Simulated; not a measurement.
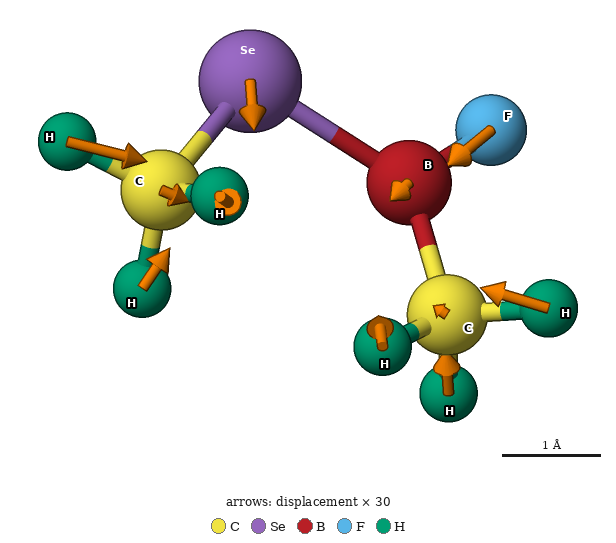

A relaxation of C₂H₆BFSe. The starting structure is drawn; orange arrows show the displacements, 30 times their true length. The two geometries are superimposed by the best rigid fit.

The picture is a ball-and-stick view, seen at a tilt.

The start comes from PBE-D4/def2-SVP.

Level of theory: RKS PBE0-D4/def2-TZVP. (force threshold 0.005 eV/Å; at most 150 steps)

Describe the change and its energy.

An H atom moves most after the best rigid fit: 0.029 Å. By element the largest moves are H 0.029 Å, F 0.025 Å, Se 0.020 Å, B 0.011 Å, C 0.011 Å. Among the contacts that change: C–Se 1.970 → 1.950 Å, C–H 1.105 → 1.087 Å, B–F 1.348 → 1.334 Å, B–Se 1.952 → 1.940 Å. The energy falls by 3.85 kJ/mol in 4 accepted moves (5 points after the start). The largest force component goes from 0.57 to 0.0022 eV/Å. The line search rejected the trial step at point 4 of the run, counted from 0.

Timing: the PBE0-D4/def2-TZVP relaxation behind this (11 atoms in its input) took 46 s of wall time on 4 threads (processor not recorded). The program was a development build.
